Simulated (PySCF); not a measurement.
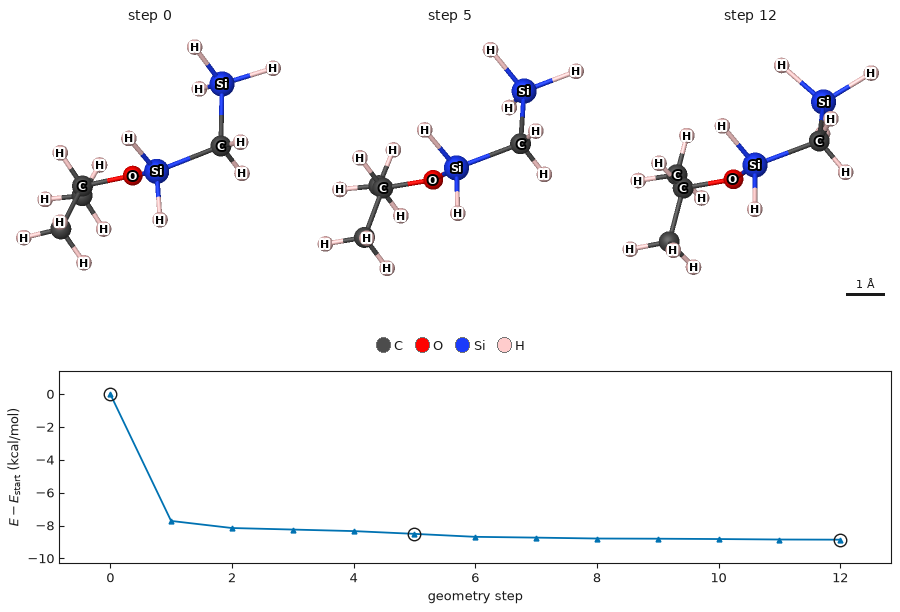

Frames of a relaxation of C4H14OSi2, marked on the history of the run. The picture is a ball-and-stick view, seen from a free direction.

The start comes from GFN2-xTB. Its atoms were then displaced at random by about 0.01 Å.

The calculation used PBE0-D3(BJ)/def2-SVP geometry optimisation, gas phase in PySCF 2.14.0, density-fitted response routines. 

Describe the path.

Over 12 geometry steps the energy falls by 8.86 kcal/mol. The largest move after the best rigid fit is that of an H atom, 1.38 Å. By element the largest moves are H 1.38 Å, C 0.62 Å, Si 0.61 Å, O 0.15 Å. Among the contacts that change: O–Si 1.592 → 1.667 Å, H–Si 1.444 → 1.500 Å, C–H 1.062 → 1.100 Å, H–Si 1.463 → 1.498 Å. Bond angles that change, for instance: C–O–Si 130.7° → 126.3°, O–Si–C 101.8° → 105.1°, O–Si–H 112.3° → 109.0°. Among other motions, groups turn about C–O by about 40°. Cost: 3.4 min on 1 thread of Arm Neoverse V1, on a shared host. From step 0 to 5: an H atom moves most (0.60 Å), energy −8.51 kcal/mol. From step 5 to 12: an H atom moves most (0.84 Å), energy −0.35 kcal/mol.
